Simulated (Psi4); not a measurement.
# Run report: B$_{2}$H$_{2}$Cl$_{2}$ (charge −1), single-point calculation

- system: B$_{2}$H$_{2}$Cl$_{2}$, charge −1, multiplicity 4
- method: wB97X-V/aug-cc-pVDZ, UKS (Psi4 1.11)

The run did not end well. The geometry is that of the parent species in another charge or spin state. The geometry comes from this level: GFN2-xTB.

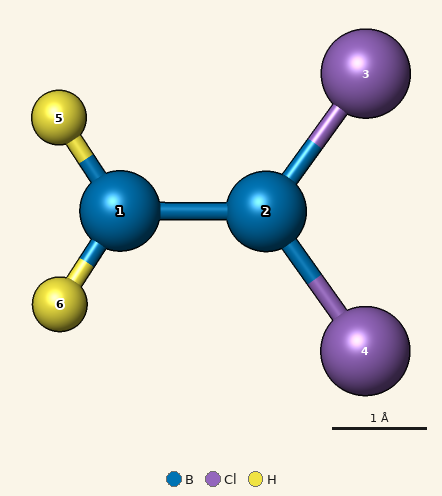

**Figure 1.** The structure (ball-and-stick view, seen on its broad side; atoms are numbered from 1 in the order of the input). Bond lengths as drawn: B–B 1.57 Å, B–Cl 1.83 to 1.84 Å and B–H 1.20 Å.

**Input (run.py)**
```python
import psi4

psi4.set_memory('1600 MB')
psi4.set_num_threads(1)
psi4.set_output_file('b2cl2h2.out', False)

geom = psi4.geometry("""
-1 4
B     -0.760010     0.487400     0.201300
B      0.534770    -0.338020    -0.137360
Cl     1.977310    -0.573740     0.964820
Cl     0.846670    -1.234480    -1.708930
H     -0.923510     1.055100     1.240770
H     -1.675230     0.603740    -0.560600
symmetry c1
no_reorient
no_com
""")

psi4.set_options({
    'basis': 'aug-cc-pVDZ',
    'reference': 'uks',
    'puream': True,
    'e_convergence': 1e-09,
    'd_convergence': 1e-06,
    'scf_type': 'pk',
    'dft_radial_points': 99,
    'dft_spherical_points': 590,
    'maxiter': 150,
    'level_shift': 0.3,
    'level_shift_cutoff': 1e-09,
})

e = psi4.energy("wb97x-v")
print(f'wb97x-v energy: {e:.10f} Eh')
for k, v in sorted(psi4.core.scalar_variables().items()):
    print(f'{k:45s} {v:18.10f}')
```

Launch command:
```bash
python run.py
```

**Output**
```
Psi4 1.11 release

   => Loading Basis Set <=

    Name: AUG-CC-PVDZ
    Role: ORBITAL
    Keyword: BASIS

         ---------------------------------------------------------
                                   SCF
                              UKS Reference
                        1 Threads,   1525 MiB Core
         ---------------------------------------------------------

  ==> Geometry <==

    Molecular point group: c1
    Full point group: C1

    Geometry (in Angstrom), charge = -1, multiplicity = 4:

       Center              X                  Y                   Z               Mass
    ------------   -----------------  -----------------  -----------------  -----------------
         B           -0.760010000000     0.487400000000     0.201300000000    11.009305360000
         B            0.534770000000    -0.338020000000    -0.137360000000    11.009305360000
         CL           1.977310000000    -0.573740000000     0.964820000000    34.968852682000
         CL           0.846670000000    -1.234480000000    -1.708930000000    34.968852682000
         H           -0.923510000000     1.055100000000     1.240770000000     1.007825032230
         H           -1.675230000000     0.603740000000    -0.560600000000     1.007825032230

  Running in c1 symmetry.

  Rotational constants: A =      0.10737  B =      0.07481  C =      0.04409 [cm^-1]
  Rotational constants: A =   3218.93477  B =   2242.71024  C =   1321.78861 [MHz]
  Nuclear repulsion =  155.123897578459378

  Charge       = -1
  Multiplicity = 4
  Electrons    = 47
  Nalpha       = 25
  Nbeta        = 22

  ==> Algorithm <==

  SCF Algorithm Type is PK.
  DIIS enabled.
  MOM disabled.
  Fractional occupation disabled.
  Guess Type is SAD.
  Energy threshold   = 1.00e-09
  Density threshold  = 1.00e-06
  Integral threshold = 1.00e-12

  ==> Primary Basis <==

  Basis Set: AUG-CC-PVDZ
    Blend: AUG-CC-PVDZ
    Number of shells: 50
    Number of basis functions: 118
    Number of Cartesian functions: 126
    Spherical Harmonics?: true
    Max angular momentum: 2

  ==> DFT Potential <==

   => LibXC <=

    Version 7.1.2

   => Composite Functional: WB97X-V <=

    wB97X-V Hyb-GGA Exchange-Correlation Functional

    Deriv               =              1
    GGA                 =           TRUE
    Meta                =          FALSE

    Exchange Hybrid     =           TRUE
    MP2 Hybrid          =          FALSE

   => Exchange-Correlation Functionals <=

    1.0000   wB97X-V range-separated functional

   => Exact (HF) Exchange <=

    0.8330            HF,LR [omega = 0.3000]
    0.1670               HF

   => LibXC Density Thresholds  <==

    XC_HYB_GGA_XC_WB97X_V:  1.00E-14

   => VV10 Non-Local Parameters <=

    VV10 B              =     6.0000E+00
    VV10 C              =     1.0000E-02

   => Molecular Quadrature <=

    Radial Scheme          =       TREUTLER
    Pruning Scheme         =           NONE
    Nuclear Scheme         =       TREUTLER

    Blocking Scheme        =         OCTREE
    BS radius alpha        =              1
    Pruning alpha          =              1
    Radial Points          =             99
    Spherical Points       =            590
    Total Points           =         338050
    Total Blocks           =           2531
    Max Points             =            256
    Max Functions          =            118
    Weights Tolerance      =       1.00E-15

  ==> Integral Setup <==

  Using in-core PK algorithm.
   Calculation information:
      Number of atoms:                   6
      Number of AO shells:              50
      Number of primitives:            170
      Number of atomic orbitals:       126
      Number of basis functions:       118

      Integral cutoff                 1.00e-12
      Number of threads:                 1

  Performing in-core PK
  Using 73952193 doubles for integral storage.
  We computed 807505 shell quartets total.
  Whereas there are 813450 unique shell quartets.

  Computing range-separated integrals for PK
  We computed 807505 wK shell quartets total.
  Whereas there are 813450 wK unique shell quartets.

  ==> DiskJK: Disk-Based J/K Matrices <==

    J tasked:                  Yes
    K tasked:                  Yes
    wK tasked:                 Yes
    Omega:               3.000E-01
    Memory [MiB]:             1029
    Schwarz Cutoff:          1E-12

  Cached 10.0% of DFT collocation blocks in 0.106 [GiB].

  Minimum eigenvalue in the overlap matrix is 8.2674275104E-05.
  Reciprocal condition number of the overlap matrix is 9.7125526244E-06.
    Using symmetric orthogonalization.

  ==> Pre-Iterations <==

  SCF Guess: Superposition of Atomic Densities via on-the-fly atomic UHF (no occupation information).

   -------------------------
    Irrep   Nso     Nmo
   -------------------------
     A        118     118
   -------------------------
    Total     118     118
   -------------------------

  ==> Iterations <==

                        Total Energy        Delta E     RMS |[F,P]|

   @UKS iter SAD:  -970.47923774432343   -9.70479e+02   0.00000e+00
   @UKS iter   1:  -970.64303555336710   -1.63798e-01   5.37694e-03 ADIIS/DIIS/SHIFT
   @UKS iter   2:  -970.93720900879771   -2.94173e-01   1.74080e-03 ADIIS/DIIS/SHIFT
   @UKS iter   3:  -970.96521568294713   -2.80067e-02   5.77476e-04 ADIIS/DIIS/SHIFT
   @UKS iter   4:  -970.97164156826022   -6.42589e-03   3.13707e-04 ADIIS/DIIS/SHIFT
   @UKS iter   5:  -970.97552982433979   -3.88826e-03   2.13954e-04 ADIIS/DIIS/SHIFT
   @UKS iter   6:  -970.97847874410752   -2.94892e-03   1.80232e-04 ADIIS/DIIS/SHIFT
   @UKS iter   7:  -970.98134844910317   -2.86970e-03   1.56712e-04 ADIIS/DIIS/SHIFT
   @UKS iter   8:  -970.98416405895330   -2.81561e-03   1.44055e-04 ADIIS/DIIS/SHIFT
   @UKS iter   9:  -970.98593206585463   -1.76801e-03   1.23733e-04 ADIIS/DIIS/SHIFT
[... 92 lines of further cycles ...]
   @UKS iter 102:  -970.99635135247411   -7.50517e-06   2.20256e-05 DIIS/SHIFT
   @UKS iter 103:  -970.99637304547207   -2.16930e-05   2.15978e-05 DIIS/SHIFT
   @UKS iter 104:  -970.99638266965383   -9.62418e-06   2.17670e-05 DIIS/SHIFT
   @UKS iter 105:  -970.99638130169922    1.36795e-06   2.24551e-05 DIIS/SHIFT
   @UKS iter 106:  -970.99640137508709   -2.00734e-05   2.20873e-05 DIIS/SHIFT
   @UKS iter 107:  -970.99640410141126   -2.72632e-06   2.27404e-05 DIIS/SHIFT
   @UKS iter 108:  -970.99640227708892    1.82432e-06   2.36723e-05 DIIS/SHIFT
   @UKS iter 109:  -970.99641208027822   -9.80319e-06   2.30940e-05 DIIS/SHIFT
   @UKS iter 110:  -970.99641179553555    2.84743e-07   2.35674e-05 DIIS/SHIFT
   @UKS iter 111:  -970.99641413904783   -2.34351e-06   2.57287e-05 DIIS/SHIFT
```

**What the run reported**

| quantity | value |
| --- | --- |
| outcome | stopped at the time limit |
| hardware | 1 thread of Intel Xeon (Granite Rapids), 128 GiB of memory available, shared host |
| wall time | 11 min |
| peak memory | 0.96 GiB |

The run was cut off by its time limit, so the output is incomplete. The record of the run, not the program, notes: occupations held by overlap or a lasting level shift; may not be the lowest state.
